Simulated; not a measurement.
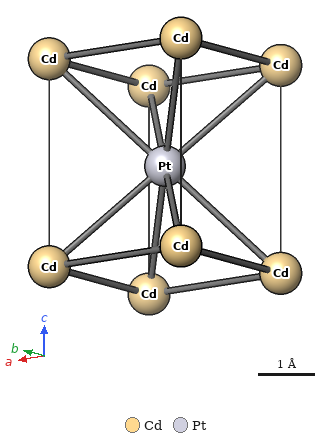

**Figure 1.** The input geometry (ball-and-stick view of the cell of the calculation, seen at an oblique angle). An atom can appear more than once, as a periodic image.

CdPt: field-gradient calculation

CdPt (P4/mmm, 2 atoms in the cell), computed with DFT, r2SCAN, all-electron PAW with datasets made for the crystal, scalar-relativistic, no spin polarisation.

It belongs to a series of runs on one base structure; here: crystal datasets.

Input:
```yaml
crystal:
  lattice:
    - [2.9801422076, 0.0, 0.0]
    - [0.0, 2.9801422076, 0.0]
    - [0.0, 0.0, 3.8328481427]
  atoms:
    - { symbol: Cd, position: [0.0, 0.0, 0.0] }
    - { symbol: Pt, position: [0.5, 0.5, 0.5] }
kpoints:
  mp_grid: { grid: [14, 14, 11] }
scf:
  occupations: { method: fermi_dirac, width: 0.05 }
hamiltonian:
  xc: r2scan
  pseudopotentials: { kind: all_electron, datasets: crystal }
output:
  forces: true
  stress: true
  eigenvalues: true
  efg: { contact_densities: true }
```

Machine: 1 thread of Arm Neoverse V1, 24 GiB of memory available, shared host.

Launch command:
```bash
dft run input.yaml --threads 1 --pin off --max-ram 2048MiB --backend cpu --events-out ev --progress --plain --runs-dir out
```

What the program printed:
```
hamiltonian.pseudopotentials.datasets: crystal makes datasets for this crystal and solves the spheres of its atoms anew in each pass: cutoff 260.0 eV, the density's 1820.0 eV; recipe b05417915e8a.33.16, for an error of 0.50 meV an atom under PBE, 1.0 meV for the cell; an energy difference from a run of another recipe may be off by several times the error for the cell, under r2SCAN by more, where some 0.1 meV an atom stays at smaller errors; Cd in spheres of 1.376 Å, 20 of its electrons in bands; Pt in spheres of 1.376 Å, 18 of its electrons in bands
Cd, Pt: output.efg is read without spin–orbit coupling, which moves field gradients at and beside such atoms by some per cent and up to a factor of two; PAW files take it under magnetization.noncollinear and magnetization.spin_orbit
Engine: dft, aarch64-unknown-linux-gnu
Pseudopotentials: kind: all_electron
Pseudopotential: Cd, paw, valence charge 20, recommended cutoff 260 eV (normal), crystal/all_electron/r2scan/scalar/gaussian/Cd, Koelling and Harmon's equation, gaussian nucleus
Pseudopotential: Pt, paw, valence charge 18, recommended cutoff 260 eV (normal), crystal/all_electron/r2scan/scalar/gaussian/Pt, Koelling and Harmon's equation, gaussian nucleus
Functional definition: r2SCAN
  parameter k0 = 0.174
  parameter k1 = 0.065
  parameter a1 = 4.9479
  exchange = r2scan_x(k0 = k0, k1 = k1, a1 = a1)
  correlation = r2scan_c
Crystal: 2 atoms, lattice volume = 34.040 Å³
Basis set: ecut = 260 eV, 311 PW (Γ), exchange–correlation on 72×72×81 points (27 copies of the dense FFT grid, shifted against one another)
Bands: 23, of which v1, the nominal top of the filled ones, is band 19 counted from 1 (18 counted from 0)
Symmetry: 16 space group operations
Space group: P4/mmm (ITA 123), of the structure as read, at distance tolerance 3.2e-5 Å
k-points: 216 of 2156
Non-local potential: Cd, projectors of the file, l = 0: 2, l = 1: 2, l = 2: 2
Non-local potential: Pt, projectors of the file, l = 0: 3, l = 1: 2, l = 2: 2
PAW form: soft (Blöchl's): semilocal exchange-correlation on the pseudo side does not see the compensation charge
PAW one-centre angular grid: Cd, 590 points (default); XC on its mesh's 1869 points in the sphere
PAW one-centre angular grid: Pt, 590 points (default); XC on its mesh's 1817 points in the sphere
Initial density: superposition of atomic densities (neutral atoms: chi_scale 0, normalization atom)
Initial wavefunctions: pseudopotential atomic-orbital guess
Functional: x = r2scan, c = r2scan; τ floored in thin density (d = 2e-4 eV/Å³)
iter 1 solved again at ethr=1.48e-3 eV; its pass at ethr=1.00e-1 eV (dr2=5.62e-1 eV) is discarded
SCF iter   1: F=—  HF=-653272.920416 eV  |F-HF|=—  |Δ(HF+E_count)|=         —  Δρ=3.75e-2  dr2=5.82e-1  dr2_τ=1.70e-3  ethr=1.48e-3  ⟨swp⟩=3.1  Hψ=24602  notcnv=0
preconditioner: auto → Kerker (q_TF=auto, 2.779 Å⁻¹)  [metal: Δε(μ)=0.053 eV  Ē_g=12.188 eV  σ=0.050 eV  W_gap=0.24  n_scr=14 (ndim 8)  ℏωp=29.9 eV  f_vac=0.000  D(μ)=0.48/eV (n_scr^D=0)]
SCF iter   2: F=—  HF=-653272.868366 eV  |F-HF|=—  |Δ(HF+E_count)|=   5.20e-2  Δρ=2.52e-2  dr2=2.49e-1  dr2_τ=8.00e-5  ethr=1.48e-3  ⟨swp⟩=2.0  Hψ=9939  notcnv=0
SCF iter   3: F=—  HF=-653272.897058 eV  |F-HF|=—  |Δ(HF+E_count)|=   2.87e-2  Δρ=8.63e-3  dr2=4.90e-2  dr2_τ=1.72e-4  ethr=6.55e-4  ⟨swp⟩=3.1  Hψ=10512  notcnv=0  defer=1
SCF iter   4: F=—  HF=-653272.890316 eV  |F-HF|=—  |Δ(HF+E_count)|=   6.74e-3  Δρ=6.53e-3  dr2=2.11e-2  dr2_τ=8.08e-6  ethr=1.29e-4  ⟨swp⟩=3.0  Hψ=12463  notcnv=0  defer=3
SCF iter   5: F=—  HF=-653272.901264 eV  |F-HF|=—  |Δ(HF+E_count)|=   1.09e-2  Δρ=3.75e-3  dr2=8.08e-3  dr2_τ=4.72e-6  ethr=5.54e-5  ⟨swp⟩=3.0  Hψ=10589  notcnv=0  defer=1
iter 6 solved again at ethr=1.59e-6 eV; its pass at ethr=2.13e-5 eV (dr2=6.05e-4 eV) is discarded
SCF iter   6: F=—  HF=-653272.909756 eV  |F-HF|=—  |Δ(HF+E_count)|=   8.49e-3  Δρ=1.22e-3  dr2=6.05e-4  dr2_τ=1.89e-5  ethr=1.59e-6  ⟨swp⟩=2.0  Hψ=21673  notcnv=0  defer=1
SCF iter   7: F=—  HF=-653272.910185 eV  |F-HF|=—  |Δ(HF+E_count)|=   4.29e-4  Δρ=1.18e-3  dr2=5.03e-4  dr2_τ=4.78e-7  ethr=1.59e-6  ⟨swp⟩=3.0  Hψ=9960  notcnv=0  defer=1
SCF iter   8: F=—  HF=-653272.910253 eV  |F-HF|=—  |Δ(HF+E_count)|=   6.80e-5  Δρ=7.87e-4  dr2=2.28e-4  dr2_τ=3.32e-7  ethr=1.32e-6  ⟨swp⟩=2.0  Hψ=10652  notcnv=0  defer=2
SCF iter   9: F=—  HF=-653272.910248 eV  |F-HF|=—  |Δ(HF+E_count)|=   4.69e-6  Δρ=5.39e-4  dr2=1.12e-4  dr2_τ=3.36e-8  ethr=6.01e-7  ⟨swp⟩=2.0  Hψ=9097  notcnv=0  defer=2
SCF iter  10: F=—  HF=-653272.910242 eV  |F-HF|=—  |Δ(HF+E_count)|=   5.73e-6  Δρ=8.73e-5  dr2=5.02e-6  dr2_τ=1.41e-8  ethr=2.95e-7  ⟨swp⟩=3.0  Hψ=9917  notcnv=0
SCF iter  11: F=—  HF=-653272.910244 eV  |F-HF|=—  |Δ(HF+E_count)|=   1.68e-6  Δρ=5.50e-5  dr2=1.96e-6  dr2_τ=4.28e-9  ethr=1.32e-8  ⟨swp⟩=3.0  Hψ=9439  notcnv=0
SCF iter  12: F=—  HF=-653272.910244 eV  |F-HF|=—  |Δ(HF+E_count)|=   2.49e-7  Δρ=1.08e-5  dr2=3.97e-8  dr2_τ=6.44e-10  ethr=5.16e-9  ⟨swp⟩=3.0  Hψ=11372  notcnv=0
SCF iter  13: F=—  HF=-653272.910244 eV  |F-HF|=—  |Δ(HF+E_count)|=   1.35e-7  Δρ=6.58e-6  dr2=1.76e-8  dr2_τ=3.24e-11  ethr=1.04e-10  ⟨swp⟩=3.0  Hψ=10379  notcnv=0
SCF iter  14: F=-653272.910244 eV  HF=-653272.910244 eV  |F-HF|=2.91e-9  |Δ(HF+E_count)|=   6.05e-9  Δρ=3.94e-6  dr2=6.15e-9  dr2_τ=2.48e-11  ethr=4.62e-11  ⟨swp⟩=3.0  Hψ=9536  notcnv=0
SCF 1 converged in 14 iterations: F = -653272.910253 eV  dr2 = 6.15e-9
  Residual-converged pass: ⟨swp⟩=2.0  Hψ=7905  notcnv=0  max |occ|·‖R‖ = 5.3e-6 eV (tolerance 5.3e-6 eV)  dr2=6.13e-9  dr2_τ=2.49e-11  dr2_onsite=2.69e-8  max |Δocc| = 2.7e-10
  greatest PAW one-centre occupation: 1.010 electrons in one spin orbital (limit 2), on the Pt atom at site 1 (counted from 0), in its partial waves of l = 0
```

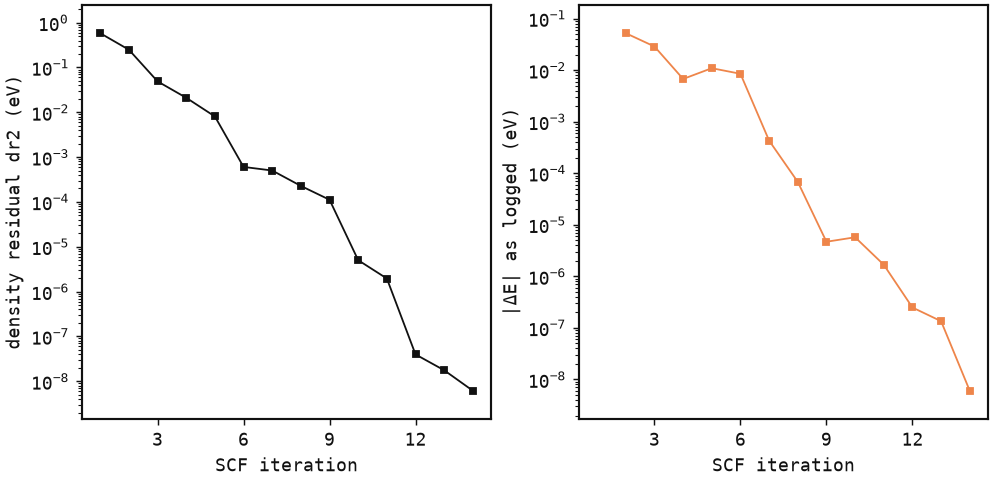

**Figure 2.** Convergence of the self-consistent field: density residual dr2 and size of the energy change against the SCF iteration. The residual falls at every step.

```
SCF converged after 14 iterations
Free energy (F): -653272.910253 eV
Harris-Foulkes:  -653272.910253 eV  (|F-HF|=2.91e-9)
Internal energy: -653272.905555 eV  (E = F + TS)
E sigma→0 (E₀):  -653272.907904 eV
Entropy (-TS):   -0.004698 eV (-2.349 meV/atom)
Past the cutoff: the bands carry plane waves up to 2.50 times it, of which those up to 1.5 times it add -0.000773 eV an atom, each by itself; the spheres take 0.002038 eV an atom off the energy for waves past 2.50 times it
Past the cutoffs: a stress includes 0.0080 GPa for waves and charges beyond them, in addition to the slope of what the spheres take
In the spheres:  the bands' charges fall short by 2.1e-6 e at most (sound up to 1e-3)
Fermi energy:    22.409370 eV
--- Per-component energies (eV) ---
  E_band       = -403.247161
  E_kinetic    = 363.108596
  E_local      = -3224.664599  (includes V_loc(G=0)·N_el)
  E_nonlocal   = 72.450871
  E_hartree    = 1720.804438
  E_xc         = -113.220201
  E_vxc        = -166.833237  (∫ρ·V_xc dr)
  E_paw        = -657601.963101  (= ΣΔE_a)
  E_vpaw       = -12256.968317  (= ΣTr[D̂ρ^β])
  E_vtau       = 12.570289  (kinetic-family band-sum trace: ∫τ·v_τ [+ j·A + Jᵃ·Aᵃ] dr)
  E_ewald      = -5844.904663
  E_smearing   = -0.004698  (= −TS)
  E_closure    = 11355.483103  (closes the sum)
  Σ components = -653272.910253   (vs F -653272.910253, Δ=0.00e0)
  The terms above E_closure are by the made datasets' own strengths, without shells solved beside the bands.
--- Forces (eV/Å), atoms counted from 1 ---
  atom   1  Cd    -0.00000000    -0.00000000     0.00000000
  atom   2  Pt    -0.00000000     0.00000000     0.00000000
  max |Σ_I F_I| component: 5.13e-29 eV/Å
--- Stress (GPa, compression-positive) ---
        0.031959       0.000000       0.000000
        0.000000       0.031959       0.000000
        0.000000       0.000000       0.035027
  P = ⅓ Tr σ = 0.0330 GPa (0.330 kbar)
--- PAW observables at the nuclei: V_zz in 10²¹ V/m², potentials from the cell's mean, atoms counted from 1 ---
  atom   1  Cd V_zz =    -5.560558   η = 0.0000   by run symmetry: allowed
            electrostatic potential = -7717.973716 V   contact ρ = 1034185.216601 e/Å³
  atom   2  Pt V_zz =   +16.866700   η = 0.0000   by run symmetry: allowed
            electrostatic potential = -16123.600831 V   contact ρ = 12052380.093348 e/Å³
--- Band table (eV; the first three rows and the last of 216) ---
  k-point 0: bands = ["-83.0439", "-77.4960", "-43.1897", "-43.1897", "-43.1484", "-31.1693", "-31.0815", "-31.0815", "12.5129", "12.6417", "12.8296", "13.6563", "13.6563", "13.9526", "18.2387", "18.7618", "20.9013", "20.9013", "21.3953", "24.3767", "30.2765"]
  k-point 1: bands = ["-83.0439", "-77.4960", "-43.1897", "-43.1897", "-43.1485", "-31.1699", "-31.0815", "-31.0815", "12.5229", "12.7013", "12.9066", "13.6632", "13.6632", "13.9552", "18.2173", "18.7158", "20.8374", "20.8374", "21.3881", "23.7498", "31.0883"]
  k-point 2: bands = ["-83.0439", "-77.4959", "-43.1897", "-43.1897", "-43.1486", "-31.1713", "-31.0816", "-31.0816", "12.5500", "12.8029", "13.2047", "13.6818", "13.6818", "13.9624", "18.1597", "18.5573", "20.6715", "20.6715", "21.3689", "22.4802", "32.2272"]
  k-point 215: bands = ["-83.0396", "-77.4871", "-43.2237", "-43.2237", "-43.1429", "-31.1938", "-31.1938", "-31.1529", "12.7511", "13.1288", "13.1288", "13.9886", "14.4049", "17.4682", "17.9690", "17.9690", "20.6952", "22.4706", "26.7448", "27.4534", "27.4534"]
```

Summary:

```csv
quantity,value
outcome,converged
space group (tolerance 0.01 Å),P4/mmm (123)
electrons in bands (core shells apart),38
free energy,−653272.9103 eV
Fermi energy,22.409 eV
pressure,0.03 GPa
field gradient V_zz (10²¹ V/m²),"Cd −5.56, Pt 16.87"
largest force (length of the vector),under 0.001 eV/Å
wall time,71 s
peak memory,0.98 GiB
```

The program warns: the field gradients leave out spin–orbit coupling. Spin–orbit coupling is left out, which matters for Pt.
